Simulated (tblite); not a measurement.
**C3H8P2: saddle-point search**

System: C3H8P2, SMILES C=PP(C)C.
Method: GFN2-xTB saddle search (eigenvector following) and harmonic vibrations, gas phase (tblite 0.8.0).

The run did not end well.

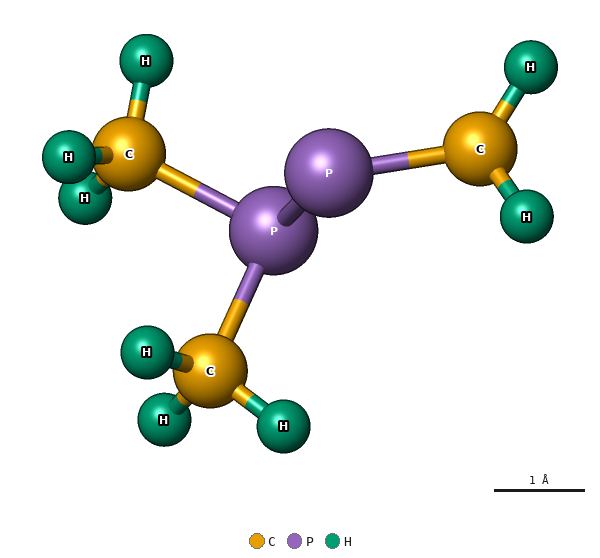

*The input geometry (ball-and-stick view, seen at a tilt).*

**Input file**
```
{"job": {"xc": "GFN2-xTB", "basis": "xTB", "kind": "saddle"}, "charge": 0, "multiplicity": 1}
C      2.732862    -0.776184     0.235575
P      1.250005    -0.341020     0.958000
P     -0.058627     0.232847    -0.738757
C     -0.995348     1.742488    -0.193636
C     -1.303269    -1.029187    -0.200371
H      2.890985    -1.850008     0.375562
H      3.668289    -0.256983     0.179989
H     -0.338769     2.606882    -0.258882
H     -1.841020     1.895637    -0.860490
H     -1.354488     1.634522     0.827899
H     -2.190451    -0.928769    -0.825611
H     -1.575478    -0.905480     0.847795
H     -0.884691    -2.024743    -0.347072
```

The first line tells a small driver script what to run in tblite; the rest is the geometry in Å.

Run on 1 CPU thread, shared host.

Launch command:
```bash
OMP_NUM_THREADS=1 python <driver script> task.json out
```

**What the program printed**
```
step      E/eV     max force
  0    -420.00644   1.1528
  1    -420.21256   1.0732
  2    -420.39711   1.0097
  3    -420.55519   0.9372
  4    -420.68210   0.8834
  5    -420.79055   0.8221
  6    -420.90075   0.6935
  7    -420.99005   0.6123
  8    -421.06236   0.5159
  9    -421.11894   0.4267
 10    -421.19646   0.5200
 11    -421.25431   0.3518
 12    -421.30369   0.2918
 13    -421.36295   0.2713
 14    -421.40921   0.3631
 15    -421.40945   0.4478
 16    -421.44196   0.2118
 17    -421.47827   0.3181
 18    -421.49632   0.4101
 19    -421.49959   0.5348
 20    -421.49583   0.2644
 21    -421.48029   0.1595
 22    -421.46439   0.3453
 23    -421.49093   0.1356
 24    -421.50324   0.1274
 25    -421.51824   0.1405
 26    -421.53976   0.1011
 27    -421.55204   0.1786
 28    -421.54502   0.0964
 29    -421.55151   0.1040
 30    -421.56020   0.1006
 31    -421.56941   0.0728
 32    -421.57669   0.1677
 33    -421.57276   0.0679
 34    -421.57640   0.0831
 35    -421.57956   0.0669
 36    -421.58203   0.0852
 37    -421.58168   0.0951
 38    -421.57932   0.0707
 39    -421.56682   0.3423
 40    -421.57602   0.0822
 41    -421.57684   0.0425
 42    -421.57632   0.0812
 43    -421.57687   0.0335
 44    -421.57620   0.0323
 45    -421.57412   0.0309
 46    -421.57109   0.0337
 47    -421.56799   0.0489
 48    -421.56484   0.0404
 49    -421.56009   0.1646
 50    -421.56600   0.0435
 51    -421.56474   0.0364
 52    -421.56222   0.0421
 53    -421.55969   0.0546
 54    -421.55710   0.0348
 55    -421.55339   0.0949
 56    -421.55662   0.0351
 57    -421.55525   0.0369
 58    -421.55373   0.0381
 59    -421.55268   0.0360
 60    -421.55055   0.0400
 61    -421.54836   0.0375
 62    -421.54520   0.0437
 63    -421.54200   0.0382
 64    -421.53730   0.1095
 65    -421.54022   0.0406
 66    -421.53843   0.0395
 67    -421.53580   0.0409
 68    -421.53317   0.0395
 69    -421.52936   0.0711
 70    -421.52572   0.0463
lowest wavenumbers (cm-1): 29.4 181.8 198.3 209.4 224.4 254.3
```

**Trajectory as extended XYZ (Å, eV, eV/Å), 12 frames, from step=0 to step=70**
```
13
Properties=species:S:1:pos:R:3:forces:R:3 step=0 energy=-420.00644
C     2.7329   -0.7762    0.2356    0.0480  -0.6390   0.4760
P     1.2500   -0.3410    0.9580   -0.4200  -0.8580  -0.3250
P    -0.0586    0.2328   -0.7388    0.2810   0.8090   0.0840
C    -0.9953    1.7425   -0.1936   -0.0020  -0.0050  -0.0070
C    -1.3033   -1.0292   -0.2004   -0.0030   0.0010   0.0010
H     2.8910   -1.8500    0.3756    0.4400   0.1700   0.7650
H     3.6683   -0.2570    0.1800   -0.3340   0.5030  -0.9820
H    -0.3388    2.6069   -0.2589    0.0010   0.0080  -0.0100
H    -1.8410    1.8956   -0.8605   -0.0190  -0.0040  -0.0040
H    -1.3545    1.6345    0.8279    0.0100  -0.0120   0.0090
H    -2.1905   -0.9288   -0.8256    0.0180   0.0160   0.0010
H    -1.5755   -0.9055    0.8478   -0.0020   0.0020  -0.0160
H    -0.8847   -2.0247   -0.3471   -0.0180   0.0100   0.0080
13
Properties=species:S:1:pos:R:3:forces:R:3 step=6 energy=-420.90075
C     2.8793   -0.7980    0.3260    0.0370  -0.1360   0.1520
P     1.2727   -0.8342    0.8098    0.0380  -0.2390  -0.1250
P    -0.0438    0.1651   -0.6620   -0.0030   0.0090  -0.0630
C    -0.9636    1.7173   -0.1901    0.0140   0.0180   0.0770
C    -1.4340   -0.9710   -0.1714   -0.0160  -0.0280  -0.0960
H     3.3822   -1.7394    0.5418    0.1540   0.3710   0.3600
H     3.5510   -0.0107   -0.0002   -0.5790  -0.0940  -0.3700
H    -0.3002    2.5767   -0.1660    0.0470  -0.0020   0.0380
H    -1.6955    1.8674   -0.9892    0.0970   0.0230   0.1320
H    -1.4938    1.6152    0.7577    0.1340   0.0250  -0.0210
H    -2.2960   -0.7285   -0.7938    0.0180  -0.0630   0.0200
H    -1.7049   -0.8489    0.8789    0.0530   0.0330  -0.0670
H    -1.1536   -2.0110   -0.3415    0.0070   0.0850  -0.0370
13
Properties=species:S:1:pos:R:3:forces:R:3 step=12 energy=-421.30369
C     2.8112   -0.6931    0.3487   -0.0300   0.0000   0.0300
P     1.2173   -1.1044    0.6290    0.0700   0.0690   0.0860
P    -0.1001    0.0020   -0.7665   -0.0280   0.0000   0.0030
C    -0.7776    1.6403   -0.1637    0.0160   0.0090   0.0490
C    -1.5586   -0.9937   -0.1938   -0.0360  -0.0390  -0.0280
H     3.5610   -1.3747    0.7381   -0.1260   0.2550   0.0650
H     3.1978    0.2063   -0.1074   -0.1730  -0.1140  -0.1600
H    -0.0074    2.4061   -0.0858    0.0170  -0.1260  -0.0040
H    -1.4884    1.9460   -0.9394    0.1310  -0.0130   0.1610
H    -1.3157    1.5479    0.7829    0.1810  -0.0080  -0.0690
H    -2.4297   -0.7553   -0.8027    0.0310  -0.0150  -0.0070
H    -1.7791   -0.7726    0.8527   -0.0080  -0.0490  -0.0790
H    -1.3307   -2.0548   -0.2921   -0.0450   0.0310  -0.0450
13
Properties=species:S:1:pos:R:3:forces:R:3 step=19 energy=-421.49959
C     2.6461   -0.4664    0.4024   -0.3860   0.0070  -0.0270
P     1.1861   -1.2952    0.3949    0.4480   0.2910   0.0240
P    -0.1901   -0.1807   -0.9110   -0.0240   0.0250   0.0470
C    -0.5130    1.4980   -0.1657    0.0260  -0.0190   0.0080
C    -1.6934   -1.0320   -0.2273   -0.0180   0.0050  -0.0320
H     3.4837   -0.9526    0.8787   -0.0440   0.0800   0.0430
H     2.8331    0.5435    0.0522   -0.1540  -0.2730  -0.0770
H     0.3438    2.1531   -0.3139   -0.0040  -0.0690   0.0130
H    -1.3629    1.9135   -0.7108    0.0820  -0.0070   0.0690
H    -0.7608    1.4435    0.8938    0.0630  -0.0310  -0.0160
H    -2.5838   -0.6975   -0.7585    0.0510   0.0070  -0.0100
H    -1.8082   -0.8219    0.8362   -0.0170  -0.0190  -0.0300
H    -1.5805   -2.1052   -0.3710   -0.0230   0.0030  -0.0120
13
Properties=species:S:1:pos:R:3:forces:R:3 step=25 energy=-421.51824
C     2.6164   -0.4448    0.3708   -0.0610   0.0030   0.0000
P     1.1846   -1.2987    0.3788    0.0550   0.0650   0.0720
P    -0.2070   -0.1845   -0.9094    0.0040  -0.0020   0.0110
C    -0.4897    1.4929   -0.1467    0.0320   0.0320  -0.0070
C    -1.6987   -1.0443   -0.2153   -0.0130  -0.0060  -0.0190
H     3.4728   -0.8990    0.8459   -0.0410   0.0950   0.0270
H     2.7651    0.5499   -0.0174   -0.0460  -0.0440  -0.1000
H     0.4343    2.0713   -0.1423   -0.0450  -0.0830   0.0000
H    -1.2136    2.0104   -0.7812    0.0850  -0.0540   0.0980
H    -0.8890    1.4210    0.8644    0.0760  -0.0140  -0.0110
H    -2.5834   -0.7814   -0.7915    0.0060   0.0240  -0.0170
H    -1.8533   -0.7737    0.8290   -0.0140  -0.0190  -0.0190
H    -1.5385   -2.1192   -0.2851   -0.0370   0.0020  -0.0330
13
Properties=species:S:1:pos:R:3:forces:R:3 step=31 energy=-421.56941
C     2.5376   -0.3710    0.4186   -0.0240  -0.0030  -0.0020
P     1.1775   -1.3313    0.3601    0.0280   0.0370   0.0520
P    -0.2091   -0.2424   -0.9566    0.0010  -0.0080   0.0160
C    -0.4036    1.4305   -0.1646    0.0100   0.0010   0.0300
C    -1.7192   -1.0439   -0.2325   -0.0420  -0.0200  -0.0100
H     3.3949   -0.7344    0.9633   -0.0260   0.0580   0.0020
H     2.6325    0.6133   -0.0095   -0.0170  -0.0230  -0.0670
H     0.4916    2.0264   -0.3320   -0.0070  -0.0330   0.0140
H    -1.2402    1.9245   -0.6595    0.0420  -0.0180   0.0430
H    -0.6069    1.3598    0.9036    0.0380  -0.0150  -0.0230
H    -2.6130   -0.6381   -0.7063    0.0530  -0.0160   0.0040
H    -1.7717   -0.8783    0.8446   -0.0260  -0.0140  -0.0590
H    -1.6706   -2.1150   -0.4291   -0.0270   0.0530   0.0010
13
Properties=species:S:1:pos:R:3:forces:R:3 step=38 energy=-421.57932
C     2.4377   -0.2957    0.4561   -0.0230  -0.0210  -0.0080
P     1.1891   -1.3883    0.2958    0.0420   0.0470   0.0280
P    -0.2150   -0.2981   -1.0019    0.0010   0.0090   0.0210
C    -0.2947    1.3616   -0.1642   -0.0290   0.0330   0.0280
C    -1.7474   -1.0369   -0.2565   -0.0010  -0.0030  -0.0020
H     3.3013   -0.5715    1.0386   -0.0020   0.0010  -0.0050
H     2.4471    0.6997    0.0419    0.0150  -0.0380  -0.0220
H     0.5189    1.9878   -0.5277   -0.0430  -0.0170   0.0290
H    -1.2385    1.8305   -0.4429    0.0550  -0.0210   0.0220
H    -0.2348    1.2749    0.9221   -0.0120   0.0100  -0.0690
H    -2.6210   -0.5923   -0.7299    0.0050  -0.0010  -0.0080
H    -1.7903   -0.8635    0.8182   -0.0070  -0.0020  -0.0080
H    -1.7523   -2.1080   -0.4496    0.0000   0.0040  -0.0040
13
Properties=species:S:1:pos:R:3:forces:R:3 step=44 energy=-421.57620
C     2.4302   -0.3027    0.4729    0.0040  -0.0010  -0.0060
P     1.1870   -1.3959    0.2876   -0.0010   0.0110   0.0210
P    -0.2123   -0.2955   -1.0068    0.0030   0.0010   0.0090
C    -0.2898    1.3655   -0.1700   -0.0060   0.0160   0.0100
C    -1.7458   -1.0339   -0.2633   -0.0030  -0.0020  -0.0010
H     3.2894   -0.5840    1.0589    0.0070   0.0030  -0.0030
H     2.4398    0.6966    0.0700    0.0140  -0.0130  -0.0240
H     0.4646    2.0204   -0.6026   -0.0150  -0.0140   0.0250
H    -1.2704    1.7949   -0.3687    0.0220  -0.0050   0.0000
H    -0.1341    1.2893    0.9059   -0.0200   0.0050  -0.0160
H    -2.6183   -0.5948   -0.7440    0.0040  -0.0020  -0.0050
H    -1.7940   -0.8538    0.8100   -0.0080  -0.0020  -0.0070
H    -1.7464   -2.1061   -0.4500   -0.0010   0.0040  -0.0020
13
Properties=species:S:1:pos:R:3:forces:R:3 step=50 energy=-421.56600
C     2.4000   -0.2955    0.4967    0.0170  -0.0050   0.0010
P     1.2065   -1.4174    0.1972   -0.0130  -0.0110   0.0210
P    -0.2279   -0.2961   -1.0405    0.0000   0.0000   0.0080
C    -0.2789    1.3643   -0.2033   -0.0020  -0.0050   0.0020
C    -1.7344   -1.0361   -0.2437   -0.0240   0.0000   0.0070
H     3.2573   -0.5917    1.0781    0.0100   0.0010  -0.0040
H     2.3808    0.7319    0.1752    0.0160   0.0140  -0.0320
H     0.4783    2.0104   -0.6419    0.0080   0.0040   0.0090
H    -1.2549    1.8049   -0.3949   -0.0120   0.0030  -0.0050
H    -0.1174    1.2867    0.8706   -0.0110  -0.0010   0.0220
H    -2.6235   -0.5615   -0.6577    0.0310  -0.0210   0.0010
H    -1.7206   -0.9000    0.8381   -0.0170  -0.0020  -0.0400
H    -1.7653   -2.1000   -0.4737   -0.0040   0.0230   0.0090
13
Properties=species:S:1:pos:R:3:forces:R:3 step=57 energy=-421.55525
C     2.3714   -0.2955    0.5095    0.0050   0.0020  -0.0080
P     1.2344   -1.4350    0.0815   -0.0020   0.0110   0.0280
P    -0.2487   -0.2882   -1.0742    0.0040  -0.0030   0.0100
C    -0.2729    1.3671   -0.2292   -0.0030   0.0090   0.0110
C    -1.7206   -1.0361   -0.2209   -0.0040   0.0000  -0.0050
H     3.2356   -0.6136    1.0688    0.0070   0.0060  -0.0030
H     2.3114    0.7588    0.2954    0.0180  -0.0140  -0.0290
H     0.5132    1.9948   -0.6450   -0.0130  -0.0070   0.0160
H    -1.2316    1.8353   -0.4454    0.0110  -0.0080   0.0080
H    -0.1444    1.2781    0.8492   -0.0070   0.0030  -0.0060
H    -2.6265   -0.5697   -0.6034    0.0010  -0.0010  -0.0150
H    -1.6683   -0.8953    0.8581   -0.0150   0.0020  -0.0060
H    -1.7529   -2.1006   -0.4444   -0.0010   0.0000  -0.0030
13
Properties=species:S:1:pos:R:3:forces:R:3 step=63 energy=-421.54200
C     2.3380   -0.2972    0.5298   -0.0010  -0.0040  -0.0110
P     1.2592   -1.4421   -0.0183    0.0040   0.0160   0.0330
P    -0.2662   -0.2823   -1.1066    0.0030  -0.0030   0.0120
C    -0.2675    1.3716   -0.2611   -0.0020   0.0000   0.0080
C    -1.7019   -1.0379   -0.1986   -0.0120   0.0030  -0.0010
H     3.2045   -0.6282    1.0779    0.0090   0.0050  -0.0020
H     2.2402    0.7684    0.4052    0.0200  -0.0100  -0.0310
H     0.5322    1.9855   -0.6708   -0.0050   0.0000   0.0100
H    -1.2158    1.8561   -0.4859   -0.0020  -0.0060   0.0080
H    -0.1518    1.2808    0.8183   -0.0020   0.0000   0.0070
H    -2.6208   -0.5511   -0.5209    0.0110  -0.0090  -0.0150
H    -1.5925   -0.9279    0.8802   -0.0210   0.0030  -0.0190
H    -1.7577   -2.0956   -0.4492   -0.0030   0.0060   0.0010
13
Properties=species:S:1:pos:R:3:forces:R:3 step=70 energy=-421.52572
C     2.2995   -0.3062    0.5481    0.0080  -0.0100  -0.0080
P     1.2868   -1.4400   -0.1318   -0.0020  -0.0010   0.0300
P    -0.2875   -0.2704   -1.1411    0.0010  -0.0030   0.0140
C    -0.2660    1.3816   -0.2942   -0.0010   0.0040   0.0100
C    -1.6762   -1.0398   -0.1724   -0.0230   0.0050   0.0060
H     3.1698   -0.6505    1.0816    0.0130   0.0030  -0.0020
H     2.1582    0.7608    0.5222    0.0200   0.0170  -0.0320
H     0.5587    1.9754   -0.6844   -0.0110  -0.0020   0.0110
H    -1.1961    1.8897   -0.5426    0.0030  -0.0110   0.0130
H    -0.1818    1.2880    0.7881    0.0020   0.0000   0.0020
H    -2.6100   -0.5448   -0.4352    0.0250  -0.0170  -0.0150
H    -1.5081   -0.9510    0.9015   -0.0290   0.0020  -0.0360
H    -1.7475   -2.0926   -0.4398   -0.0070   0.0130   0.0050
```

**What the run reported**

- outcome: not converged
- total energy: −421.5257 eV
- point group: C1
- wall time: 9.1 s
- peak memory: 0.19 GiB

The run did not converge. At least one of its steps failed, so the values that rest on that step are not results.

Hardware used: one thread of Arm Neoverse V1. The machine was shared with other jobs.
